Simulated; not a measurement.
# Molecular dynamics, with input and output: CH6AlISSi (part 1 of 3)

System: CH6AlISSi.
Method: RKS PBE0/def2-SVP.

It belongs to a series of runs on one base structure; here: dynamics from the highest image of the converged band. Figures and captions count atoms from 1; the log counts them from 0 in places.

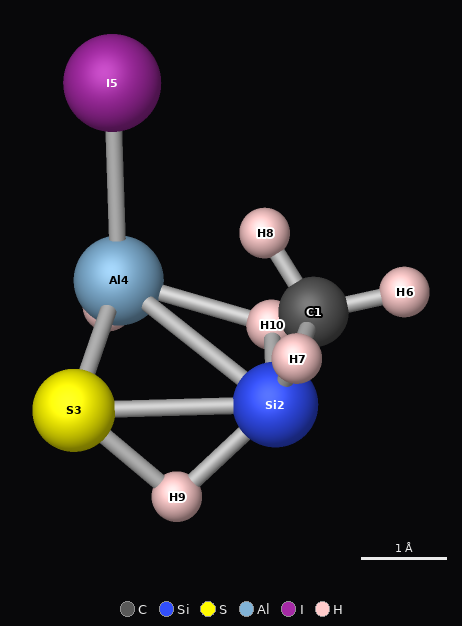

Figure 1. The starting structure (ball-and-stick view, seen at a tilt; atoms are numbered from 1 in the order of the input). Sticks mark near contacts.

The input
```yaml
crystal:
  periodic: [false, false, false]
  atoms:
    - { symbol: C, position_ang: [-0.722575, 0.882654, -1.436525] }
    - { symbol: Si, position_ang: [0.106989, -0.739301, -0.964763] }
    - { symbol: S, position_ang: [2.028871, -0.072061, 0.29141] }
    - { symbol: Al, position_ang: [0.476277, -0.616207, 1.815062] }
    - { symbol: I, position_ang: [-0.771432, 1.336133, 2.729737] }
    - { symbol: H, position_ang: [-1.714565, 0.677023, -1.870319] }
    - { symbol: H, position_ang: [-0.109356, 1.380672, -2.203247] }
    - { symbol: H, position_ang: [-0.83239, 1.554301, -0.571174] }
    - { symbol: H, position_ang: [1.640191, -1.274598, -0.752811] }
    - { symbol: H, position_ang: [-0.59478, -1.218464, 0.361573] }
    - { symbol: H, position_ang: [0.558171, -1.967153, 2.621658] }
basis:
  gaussian: { orbitals: def2-SVP }
hamiltonian:
  xc: pbe0
md:
  timestep: 0.5
  n_steps: 200
  ensemble: nve
  temperature: 100.0
  initial_velocities: maxwell_boltzmann
  seed: 10452
```

Hardware: 2 threads of AMD EPYC (Zen 3), 16 GiB of memory available, shared host.

Run as:
```bash
dft run input.yaml --threads 2 --pin off --max-ram 3072MiB --backend cpu --events-out ev --progress --plain --runs-dir out
```

Log
```
Engine: dft, x86_64-unknown-linux-gnu
Functional definition: PBE0
  parameter a = 0.25
  parameter kappa = 0.804
  parameter beta = 0.06672455060314922
  exchange = (1 - a)*pbe_x(kappa = kappa, mu = beta*pi^2/3) + a*exact_x
  correlation = pbe_c(beta = beta)
1387 factors; integrals over basis functions are off by at most 3.4e-4 eV
mean field evaluation 1: about -34522.9194 eV, gradient 4.0e1 eV
mean field evaluation 2: about -34521.1085 eV, gradient 4.5e1 eV
mean field evaluation 4: about -34526.9364 eV, gradient 2.9e0 eV
mean field evaluation 8: about -34526.9810 eV, gradient 1.0e-1 eV
mean field evaluation 16: about -34526.9811 eV, gradient 2.3e-5 eV
mean field -34526.98106039 eV, -1268.8431507410 hartree, gradient 2.3e-5 eV, S^2 0.000000; 0 other end points of the search recorded, 0 dependent functions left out
the calculation of the forces begins
reference -34526.98109142 eV, -1268.8431518813 hartree; 40, 40 occupied and 84, 84 virtual orbitals, 1387 factors
md step     0: t =     0.00 fs  T =   100.0 K  F+E_penalty+E_count = -34526.98106039 eV  E_kin = 0.116334 eV  conserved = -34526.86472639 eV  (28 SCF iters)
these checks for a lower state are left out or cut short: starts, cluster_reference, orbital_swaps, neighbouring_geometries, increment
1387 factors; integrals over basis functions are off by at most 3.4e-4 eV
mean field -34526.97947657 eV, -1268.8430925368 hartree, gradient 1.6e-5 eV, S^2 0.000000; 0 other end points of the search recorded, 0 dependent functions left out
the calculation of the forces begins
reference -34526.97950759 eV, -1268.8430936768 hartree; 40, 40 occupied and 84, 84 virtual orbitals, 1387 factors
md step     1: t =     0.50 fs  T =    98.7 K  F+E_penalty+E_count = -34526.97947657 eV  E_kin = 0.114785 eV  conserved = -34526.86469171 eV  (25 SCF iters)
[... from here on the SCF iterations and repeated set-up lines of each step are left out, up to the last step ...]
md step     2: t =     1.00 fs  T =    95.2 K  F+E_penalty+E_count = -34526.97535481 eV  E_kin = 0.110741 eV  conserved = -34526.86461397 eV  (25 SCF iters)
md step     3: t =     1.50 fs  T =    90.6 K  F+E_penalty+E_count = -34526.96989902 eV  E_kin = 0.105380 eV  conserved = -34526.86451911 eV  (25 SCF iters)
md step     4: t =     2.00 fs  T =    86.1 K  F+E_penalty+E_count = -34526.96459281 eV  E_kin = 0.100158 eV  conserved = -34526.86443507 eV  (26 SCF iters)
md step     5: t =     2.50 fs  T =    82.8 K  F+E_penalty+E_count = -34526.96075777 eV  E_kin = 0.096374 eV  conserved = -34526.86438397 eV  (26 SCF iters)
md step     6: t =     3.00 fs  T =    81.5 K  F+E_penalty+E_count = -34526.95919750 eV  E_kin = 0.094819 eV  conserved = -34526.86437821 eV  (26 SCF iters)
md step     7: t =     3.50 fs  T =    82.2 K  F+E_penalty+E_count = -34526.96000495 eV  E_kin = 0.095588 eV  conserved = -34526.86441689 eV  (26 SCF iters)
md step     8: t =     4.00 fs  T =    84.3 K  F+E_penalty+E_count = -34526.96257337 eV  E_kin = 0.098086 eV  conserved = -34526.86448722 eV  (25 SCF iters)
md step     9: t =     4.50 fs  T =    87.0 K  F+E_penalty+E_count = -34526.96580002 eV  E_kin = 0.101233 eV  conserved = -34526.86456729 eV  (26 SCF iters)
md step    10: t =     5.00 fs  T =    89.2 K  F+E_penalty+E_count = -34526.96843667 eV  E_kin = 0.103806 eV  conserved = -34526.86463084 eV  (26 SCF iters)
md step    11: t =     5.50 fs  T =    90.1 K  F+E_penalty+E_count = -34526.96950572 eV  E_kin = 0.104852 eV  conserved = -34526.86465411 eV  (25 SCF iters)
md step    12: t =     6.00 fs  T =    89.4 K  F+E_penalty+E_count = -34526.96867071 eV  E_kin = 0.104047 eV  conserved = -34526.86462387 eV  (25 SCF iters)
md step    13: t =     6.50 fs  T =    87.6 K  F+E_penalty+E_count = -34526.96643526 eV  E_kin = 0.101891 eV  conserved = -34526.86454424 eV  (25 SCF iters)
md step    14: t =     7.00 fs  T =    85.6 K  F+E_penalty+E_count = -34526.96406702 eV  E_kin = 0.099628 eV  conserved = -34526.86443939 eV  (27 SCF iters)
md step    15: t =     7.50 fs  T =    85.0 K  F+E_penalty+E_count = -34526.96321817 eV  E_kin = 0.098872 eV  conserved = -34526.86434600 eV  (27 SCF iters)
md step    16: t =     8.00 fs  T =    86.9 K  F+E_penalty+E_count = -34526.96535059 eV  E_kin = 0.101051 eV  conserved = -34526.86430004 eV  (27 SCF iters)
md step    17: t =     8.50 fs  T =    91.9 K  F+E_penalty+E_count = -34526.97118596 eV  E_kin = 0.106867 eV  conserved = -34526.86431916 eV  (27 SCF iters)
md step    18: t =     9.00 fs  T =    99.7 K  F+E_penalty+E_count = -34526.98043618 eV  E_kin = 0.116042 eV  conserved = -34526.86439375 eV  (27 SCF iters)
md step    19: t =     9.50 fs  T =   109.6 K  F+E_penalty+E_count = -34526.99194972 eV  E_kin = 0.127457 eV  conserved = -34526.86449223 eV  (33 SCF iters)
md step    20: t =    10.00 fs  T =   120.0 K  F+E_penalty+E_count = -34527.00420380 eV  E_kin = 0.139629 eV  conserved = -34526.86457522 eV  (31 SCF iters)
md step    21: t =    10.50 fs  T =   130.1 K  F+E_penalty+E_count = -34527.01591289 eV  E_kin = 0.151300 eV  conserved = -34526.86461273 eV  (28 SCF iters)
md step    22: t =    11.00 fs  T =   139.2 K  F+E_penalty+E_count = -34527.02649164 eV  E_kin = 0.161895 eV  conserved = -34526.86459645 eV  (32 SCF iters)
md step    23: t =    11.50 fs  T =   147.6 K  F+E_penalty+E_count = -34527.03620524 eV  E_kin = 0.171668 eV  conserved = -34526.86453721 eV  (32 SCF iters)
md step    24: t =    12.00 fs  T =   156.1 K  F+E_penalty+E_count = -34527.04600775 eV  E_kin = 0.181549 eV  conserved = -34526.86445921 eV  (32 SCF iters)
md step    25: t =    12.50 fs  T =   165.7 K  F+E_penalty+E_count = -34527.05717276 eV  E_kin = 0.192784 eV  conserved = -34526.86438897 eV  (32 SCF iters)
md step    26: t =    13.00 fs  T =   177.5 K  F+E_penalty+E_count = -34527.07087654 eV  E_kin = 0.206530 eV  conserved = -34526.86434667 eV  (32 SCF iters)
md step    27: t =    13.50 fs  T =   192.1 K  F+E_penalty+E_count = -34527.08787251 eV  E_kin = 0.223531 eV  conserved = -34526.86434111 eV  (32 SCF iters)
md step    28: t =    14.00 fs  T =   209.7 K  F+E_penalty+E_count = -34527.10834120 eV  E_kin = 0.243972 eV  conserved = -34526.86436899 eV  (32 SCF iters)
md step    29: t =    14.50 fs  T =   230.0 K  F+E_penalty+E_count = -34527.13193375 eV  E_kin = 0.267517 eV  conserved = -34526.86441683 eV  (31 SCF iters)
md step    30: t =    15.00 fs  T =   252.3 K  F+E_penalty+E_count = -34527.15797286 eV  E_kin = 0.293506 eV  conserved = -34526.86446645 eV  (32 SCF iters)
md step    31: t =    15.50 fs  T =   276.1 K  F+E_penalty+E_count = -34527.18573413 eV  E_kin = 0.321233 eV  conserved = -34526.86450074 eV  (31 SCF iters)
md step    32: t =    16.00 fs  T =   301.0 K  F+E_penalty+E_count = -34527.21471705 eV  E_kin = 0.350208 eV  conserved = -34526.86450876 eV  (31 SCF iters)
md step    33: t =    16.50 fs  T =   326.9 K  F+E_penalty+E_count = -34527.24482198 eV  E_kin = 0.380331 eV  conserved = -34526.86449062 eV  (31 SCF iters)
md step    34: t =    17.00 fs  T =   354.1 K  F+E_penalty+E_count = -34527.27636690 eV  E_kin = 0.411909 eV  conserved = -34526.86445770 eV  (31 SCF iters)
md step    35: t =    17.50 fs  T =   382.9 K  F+E_penalty+E_count = -34527.30992454 eV  E_kin = 0.445493 eV  conserved = -34526.86443120 eV  (31 SCF iters)
md step    36: t =    18.00 fs  T =   414.0 K  F+E_penalty+E_count = -34527.34600681 eV  E_kin = 0.481571 eV  conserved = -34526.86443611 eV  (31 SCF iters)
md step    37: t =    18.50 fs  T =   447.2 K  F+E_penalty+E_count = -34527.38468889 eV  E_kin = 0.520197 eV  conserved = -34526.86449181 eV  (32 SCF iters)
md step    38: t =    19.00 fs  T =   482.0 K  F+E_penalty+E_count = -34527.42531561 eV  E_kin = 0.560713 eV  conserved = -34526.86460276 eV  (32 SCF iters)
md step    39: t =    19.50 fs  T =   517.2 K  F+E_penalty+E_count = -34527.46643729 eV  E_kin = 0.601685 eV  conserved = -34526.86475240 eV  (29 SCF iters)
md step    40: t =    20.00 fs  T =   551.1 K  F+E_penalty+E_count = -34527.50605583 eV  E_kin = 0.641148 eV  conserved = -34526.86490745 eV  (31 SCF iters)
md step    41: t =    20.50 fs  T =   582.0 K  F+E_penalty+E_count = -34527.54212239 eV  E_kin = 0.677092 eV  conserved = -34526.86503007 eV  (31 SCF iters)
md step    42: t =    21.00 fs  T =   608.6 K  F+E_penalty+E_count = -34527.57310387 eV  E_kin = 0.708011 eV  conserved = -34526.86509276 eV  (31 SCF iters)
md step    43: t =    21.50 fs  T =   630.3 K  F+E_penalty+E_count = -34527.59839709 eV  E_kin = 0.733310 eV  conserved = -34526.86508752 eV  (32 SCF iters)
md step    44: t =    22.00 fs  T =   647.6 K  F+E_penalty+E_count = -34527.61844402 eV  E_kin = 0.753417 eV  conserved = -34526.86502664 eV  (31 SCF iters)
md step    45: t =    22.50 fs  T =   661.5 K  F+E_penalty+E_count = -34527.63452876 eV  E_kin = 0.769591 eV  conserved = -34526.86493761 eV  (32 SCF iters)
md step    46: t =    23.00 fs  T =   673.5 K  F+E_penalty+E_count = -34527.64834483 eV  E_kin = 0.783493 eV  conserved = -34526.86485139 eV  (32 SCF iters)
md step    47: t =    23.50 fs  T =   684.8 K  F+E_penalty+E_count = -34527.66149395 eV  E_kin = 0.796699 eV  conserved = -34526.86479463 eV  (32 SCF iters)
md step    48: t =    24.00 fs  T =   696.5 K  F+E_penalty+E_count = -34527.67505802 eV  E_kin = 0.810275 eV  conserved = -34526.86478260 eV  (30 SCF iters)
md step    49: t =    24.50 fs  T =   708.8 K  F+E_penalty+E_count = -34527.68934170 eV  E_kin = 0.824523 eV  conserved = -34526.86481906 eV  (30 SCF iters)
md step    50: t =    25.00 fs  T =   721.1 K  F+E_penalty+E_count = -34527.70380872 eV  E_kin = 0.838913 eV  conserved = -34526.86489591 eV  (30 SCF iters)
md step    51: t =    25.50 fs  T =   732.6 K  F+E_penalty+E_count = -34527.71720472 eV  E_kin = 0.852208 eV  conserved = -34526.86499667 eV  (31 SCF iters)
md step    52: t =    26.00 fs  T =   741.6 K  F+E_penalty+E_count = -34527.72782459 eV  E_kin = 0.862726 eV  conserved = -34526.86509894 eV  (31 SCF iters)
md step    53: t =    26.50 fs  T =   746.7 K  F+E_penalty+E_count = -34527.73387447 eV  E_kin = 0.868696 eV  conserved = -34526.86517852 eV  (31 SCF iters)
md step    54: t =    27.00 fs  T =   746.7 K  F+E_penalty+E_count = -34527.73386624 eV  E_kin = 0.868653 eV  conserved = -34526.86521303 eV  (32 SCF iters)
md step    55: t =    27.50 fs  T =   740.8 K  F+E_penalty+E_count = -34527.72697475 eV  E_kin = 0.861786 eV  conserved = -34526.86518867 eV  (31 SCF iters)
md step    56: t =    28.00 fs  T =   729.1 K  F+E_penalty+E_count = -34527.71325697 eV  E_kin = 0.848151 eV  conserved = -34526.86510647 eV  (32 SCF iters)
md step    57: t =    28.50 fs  T =   712.3 K  F+E_penalty+E_count = -34527.69364092 eV  E_kin = 0.828656 eV  conserved = -34526.86498478 eV  (31 SCF iters)
md step    58: t =    29.00 fs  T =   691.8 K  F+E_penalty+E_count = -34527.66965115 eV  E_kin = 0.804796 eV  conserved = -34526.86485548 eV  (28 SCF iters)
md step    59: t =    29.50 fs  T =   668.9 K  F+E_penalty+E_count = -34527.64293340 eV  E_kin = 0.778180 eV  conserved = -34526.86475290 eV  (31 SCF iters)
md step    60: t =    30.00 fs  T =   644.7 K  F+E_penalty+E_count = -34527.61474700 eV  E_kin = 0.750047 eV  conserved = -34526.86469959 eV  (30 SCF iters)
md step    61: t =    30.50 fs  T =   619.7 K  F+E_penalty+E_count = -34527.58564178 eV  E_kin = 0.720946 eV  conserved = -34526.86469592 eV  (30 SCF iters)
md step    62: t =    31.00 fs  T =   593.8 K  F+E_penalty+E_count = -34527.55546674 eV  E_kin = 0.690745 eV  conserved = -34526.86472134 eV  (31 SCF iters)
md step    63: t =    31.50 fs  T =   566.4 K  F+E_penalty+E_count = -34527.52369021 eV  E_kin = 0.658945 eV  conserved = -34526.86474565 eV  (31 SCF iters)
md step    64: t =    32.00 fs  T =   537.3 K  F+E_penalty+E_count = -34527.48986219 eV  E_kin = 0.625120 eV  conserved = -34526.86474262 eV  (31 SCF iters)
md step    65: t =    32.50 fs  T =   506.6 K  F+E_penalty+E_count = -34527.45400307 eV  E_kin = 0.589301 eV  conserved = -34526.86470233 eV  (32 SCF iters)
md step    66: t =    33.00 fs  T =   474.6 K  F+E_penalty+E_count = -34527.41675685 eV  E_kin = 0.552126 eV  conserved = -34526.86463067 eV  (32 SCF iters)
md step    67: t =    33.50 fs  T =   442.5 K  F+E_penalty+E_count = -34527.37928738 eV  E_kin = 0.514742 eV  conserved = -34526.86454505 eV  (31 SCF iters)
md step    68: t =    34.00 fs  T =   411.3 K  F+E_penalty+E_count = -34527.34299613 eV  E_kin = 0.478530 eV  conserved = -34526.86446608 eV  (31 SCF iters)
md step    69: t =    34.50 fs  T =   382.3 K  F+E_penalty+E_count = -34527.30919255 eV  E_kin = 0.444784 eV  conserved = -34526.86440903 eV  (31 SCF iters)
md step    70: t =    35.00 fs  T =   356.3 K  F+E_penalty+E_count = -34527.27883418 eV  E_kin = 0.414452 eV  conserved = -34526.86438228 eV  (32 SCF iters)
md step    71: t =    35.50 fs  T =   333.5 K  F+E_penalty+E_count = -34527.25238635 eV  E_kin = 0.388000 eV  conserved = -34526.86438642 eV  (32 SCF iters)
md step    72: t =    36.00 fs  T =   314.1 K  F+E_penalty+E_count = -34527.22980746 eV  E_kin = 0.365391 eV  conserved = -34526.86441608 eV  (31 SCF iters)
md step    73: t =    36.50 fs  T =   297.6 K  F+E_penalty+E_count = -34527.21063295 eV  E_kin = 0.346171 eV  conserved = -34526.86446199 eV  (32 SCF iters)
md step    74: t =    37.00 fs  T =   283.3 K  F+E_penalty+E_count = -34527.19412700 eV  E_kin = 0.329615 eV  conserved = -34526.86451231 eV  (32 SCF iters)
md step    75: t =    37.50 fs  T =   270.7 K  F+E_penalty+E_count = -34527.17947652 eV  E_kin = 0.314922 eV  conserved = -34526.86455423 eV  (31 SCF iters)
md step    76: t =    38.00 fs  T =   259.1 K  F+E_penalty+E_count = -34527.16599839 eV  E_kin = 0.301422 eV  conserved = -34526.86457656 eV  (28 SCF iters)
md step    77: t =    38.50 fs  T =   248.2 K  F+E_penalty+E_count = -34527.15331660 eV  E_kin = 0.288743 eV  conserved = -34526.86457337 eV  (33 SCF iters)
md step    78: t =    39.00 fs  T =   238.0 K  F+E_penalty+E_count = -34527.14145245 eV  E_kin = 0.276905 eV  conserved = -34526.86454742 eV  (32 SCF iters)
md step    79: t =    39.50 fs  T =   228.9 K  F+E_penalty+E_count = -34527.13077930 eV  E_kin = 0.266269 eV  conserved = -34526.86451047 eV  (32 SCF iters)
md step    80: t =    40.00 fs  T =   221.2 K  F+E_penalty+E_count = -34527.12183961 eV  E_kin = 0.257360 eV  conserved = -34526.86447934 eV  (26 SCF iters)
md step    81: t =    40.50 fs  T =   215.4 K  F+E_penalty+E_count = -34527.11509080 eV  E_kin = 0.250624 eV  conserved = -34526.86446703 eV  (25 SCF iters)
md step    82: t =    41.00 fs  T =   211.7 K  F+E_penalty+E_count = -34527.11070401 eV  E_kin = 0.246227 eV  conserved = -34526.86447675 eV  (24 SCF iters)
md step    83: t =    41.50 fs  T =   209.8 K  F+E_penalty+E_count = -34527.10851980 eV  E_kin = 0.244021 eV  conserved = -34526.86449912 eV  (24 SCF iters)
md step    84: t =    42.00 fs  T =   209.5 K  F+E_penalty+E_count = -34527.10818607 eV  E_kin = 0.243667 eV  conserved = -34526.86451865 eV  (24 SCF iters)
md step    85: t =    42.50 fs  T =   210.5 K  F+E_penalty+E_count = -34527.10938813 eV  E_kin = 0.244864 eV  conserved = -34526.86452401 eV  (24 SCF iters)
md step    86: t =    43.00 fs  T =   212.8 K  F+E_penalty+E_count = -34527.11202589 eV  E_kin = 0.247512 eV  conserved = -34526.86451345 eV  (24 SCF iters)
md step    87: t =    43.50 fs  T =   216.4 K  F+E_penalty+E_count = -34527.11624192 eV  E_kin = 0.251747 eV  conserved = -34526.86449518 eV  (24 SCF iters)
md step    88: t =    44.00 fs  T =   221.6 K  F+E_penalty+E_count = -34527.12230024 eV  E_kin = 0.257819 eV  conserved = -34526.86448137 eV  (24 SCF iters)
md step    89: t =    44.50 fs  T =   228.6 K  F+E_penalty+E_count = -34527.13040662 eV  E_kin = 0.265926 eV  conserved = -34526.86448040 eV  (24 SCF iters)
md step    90: t =    45.00 fs  T =   237.3 K  F+E_penalty+E_count = -34527.14058058 eV  E_kin = 0.276087 eV  conserved = -34526.86449315 eV  (25 SCF iters)
md step    91: t =    45.50 fs  T =   247.7 K  F+E_penalty+E_count = -34527.15263713 eV  E_kin = 0.288123 eV  conserved = -34526.86451428 eV  (25 SCF iters)
md step    92: t =    46.00 fs  T =   259.4 K  F+E_penalty+E_count = -34527.16626317 eV  E_kin = 0.301727 eV  conserved = -34526.86453650 eV  (26 SCF iters)
md step    93: t =    46.50 fs  T =   272.1 K  F+E_penalty+E_count = -34527.18112727 eV  E_kin = 0.316573 eV  conserved = -34526.86455450 eV  (25 SCF iters)
md step    94: t =    47.00 fs  T =   285.7 K  F+E_penalty+E_count = -34527.19696404 eV  E_kin = 0.332398 eV  conserved = -34526.86456637 eV  (24 SCF iters)
md step    95: t =    47.50 fs  T =   300.0 K  F+E_penalty+E_count = -34527.21360948 eV  E_kin = 0.349037 eV  conserved = -34526.86457238 eV  (24 SCF iters)
md step    96: t =    48.00 fs  T =   315.0 K  F+E_penalty+E_count = -34527.23100192 eV  E_kin = 0.366429 eV  conserved = -34526.86457308 eV  (24 SCF iters)
md step    97: t =    48.50 fs  T =   330.6 K  F+E_penalty+E_count = -34527.24917617 eV  E_kin = 0.384609 eV  conserved = -34526.86456735 eV  (24 SCF iters)
md step    98: t =    49.00 fs  T =   347.0 K  F+E_penalty+E_count = -34527.26827066 eV  E_kin = 0.403716 eV  conserved = -34526.86455484 eV  (27 SCF iters)
md step    99: t =    49.50 fs  T =   364.5 K  F+E_penalty+E_count = -34527.28853002 eV  E_kin = 0.423993 eV  conserved = -34526.86453680 eV  (32 SCF iters)
md step   100: t =    50.00 fs  T =   383.2 K  F+E_penalty+E_count = -34527.31027394 eV  E_kin = 0.445755 eV  conserved = -34526.86451880 eV  (32 SCF iters)
md step   101: t =    50.50 fs  T =   403.4 K  F+E_penalty+E_count = -34527.33379939 eV  E_kin = 0.469289 eV  conserved = -34526.86451074 eV  (32 SCF iters)
md step   102: t =    51.00 fs  T =   425.2 K  F+E_penalty+E_count = -34527.35922314 eV  E_kin = 0.494700 eV  conserved = -34526.86452303 eV  (32 SCF iters)
md step   103: t =    51.50 fs  T =   448.5 K  F+E_penalty+E_count = -34527.38632561 eV  E_kin = 0.521766 eV  conserved = -34526.86455988 eV  (31 SCF iters)
md step   104: t =    52.00 fs  T =   472.7 K  F+E_penalty+E_count = -34527.41449126 eV  E_kin = 0.549876 eV  conserved = -34526.86461483 eV  (31 SCF iters)
md step   105: t =    52.50 fs  T =   497.0 K  F+E_penalty+E_count = -34527.44281195 eV  E_kin = 0.578140 eV  conserved = -34526.86467205 eV  (31 SCF iters)
```

Timing: the PBE0/def2-SVP dynamics run behind this (11 atoms in its input) needed 13 min of wall time on 2 threads of AMD EPYC 7R13 (Zen 3). The machine was shared with other jobs. The program was a development build.
